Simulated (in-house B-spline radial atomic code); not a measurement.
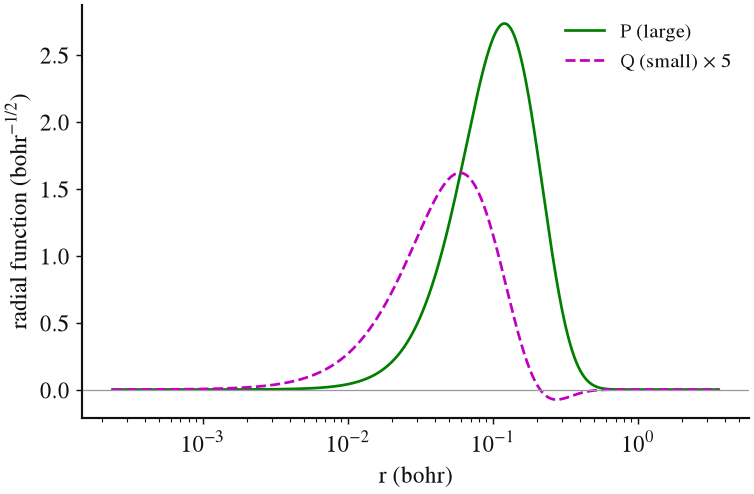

Po⁶⁰⁺ (Z = 84, 24 electrons); electrons: [Ne] 3s2 3p5 3d6 7g1 (3p1/2: 1, 3p3/2: 4, 3d3/2: 3, 3d5/2: 3, 7g7/2: 1). The calculation used an in-house B-spline radial code at this level: Dirac-Hartree-Fock, average of configuration, Fermi nucleus, basis-set limit.

The plot shows the large and small radial components of one occupied spinor.

> Which spinor (n, l, j) is it?

It is 3d3/2. The spinor has κ = 2: the large component has l = 2 and 0 radial nodes, the small one has l = 1. The small component carries 0.78 % of the norm; ⟨r⟩ = 0.142 bohr and the eigenvalue is −6655 eV. The nodes of P give n − l − 1 and its extent picks the shell; Q has as many nodes as P for κ < 0 and one more for κ > 0.

Time and hardware: the run behind this needed 0.57 s of wall time on one thread (processor not recorded).
